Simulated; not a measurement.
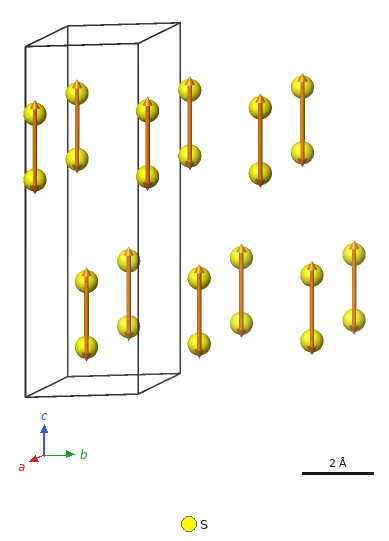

A relaxation of crystalline S (built on the O_194 type). The starting structure is drawn; orange arrows show the displacements (the part carried along by the change of the cell is left out), magnified 30 times.

A ball-and-stick model of the cell of the calculation, repeated 2 × 3 × 1 with one cell outlined, seen slightly off an axis.

Case: O type (P6_3/mmc, No. 194).

All numbers below come from DFT PBE, scalar-relativistic, plane waves, PAW. Settings: plane-wave cutoff 420 eV; k-point mesh 18 × 18 × 6; occupations gaussian; smearing width 0.1 eV; no spin polarisation; cell and atoms relaxed; force threshold 0.01 eV/Å; at most 80 steps.

What did the optimiser do to the structure, and how much energy did it gain?

The energy falls by 4.8 meV per atom in 5 accepted moves (6 points after the start). Largest force component: 0.016 eV/Å at the start, under 0.0001 eV/Å at the end. Pressure: −0.02 GPa at the start and 0.00 GPa at the end. At 1 point the geometry stayed and the basis and grid were re-selected for the new cell (energy shift of 0.2 meV per atom at most each time). The largest moves relative to the cell, 0.077 Å, are those of S atoms. The drawn cell changes as follows: a = b 3.222 → 3.204 Å (−0.5 %), c 10.117 → 10.933 Å (+8.1 %); the volume changes by +6.9 %. The space group stays P6_3/mmc (No. 194). The run took roughly 40 core-seconds on a shared host.
